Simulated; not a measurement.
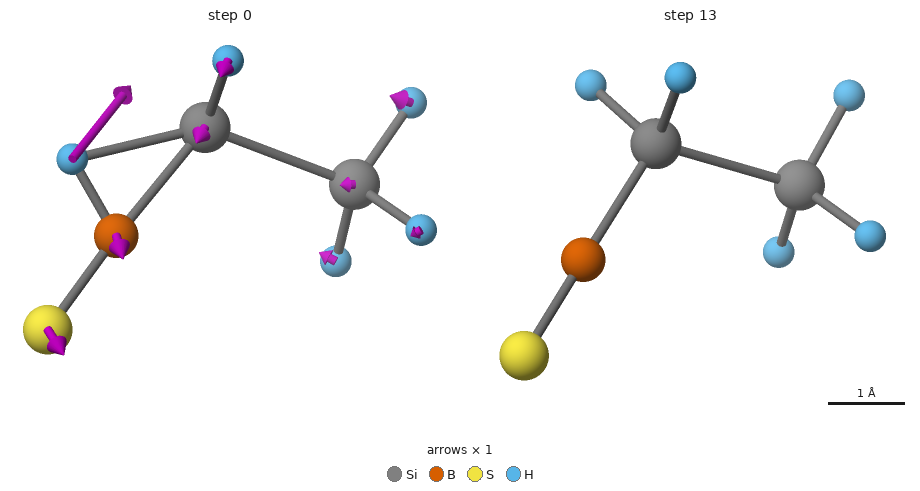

The structure of BSi2H5S before (left) and after (right) a relaxation, at one scale. The purple arrows give the displacements, at their true length.

The picture is a ball-and-stick view, seen at a tilt.

The run was meant to prepare an end point of a later path (hydrogen shift) calculation, from a guessed geometry; whether the relaxed structure still is that end point isn't judged here.

The calculation used RKS PBE/STO-3G. (no spin polarisation; force threshold 0.02 eV/Å; at most 50 steps)

Summarise the run.

The energy falls by 4.193 eV in 13 geometry steps. Largest force component: 3.6 eV/Å at the start, 0.0024 eV/Å at the end. The largest move after the best rigid fit is that of an H atom, 1.78 Å. By element the largest moves are H 1.78 Å, S 0.55 Å, B 0.44 Å, Si 0.33 Å. Some distances before and after: B–H 1.170 → 2.773 Å, H–Si 1.905 → 1.459 Å, Si–Si 2.323 → 2.260 Å, B–S 1.602 → 1.581 Å. Bonds break: B–H (1.17 → 2.77 Å). Among the angles between lasting bonds that change: Si–B–S 176.7° → 179.5°.

Limits of the set-up: STO-3G is a minimal basis, so the numbers are rough.

The PBE/STO-3G relaxation behind this (9 atoms in its input) needed 24 s (wall time) on one thread of Arm Neoverse V2. The command was `dft run input.yaml --threads 1 --pin off --max-ram 2048MiB --backend cpu --events-out ev --progress --plain --runs-dir out`. The host was shared, and the program was a development build.
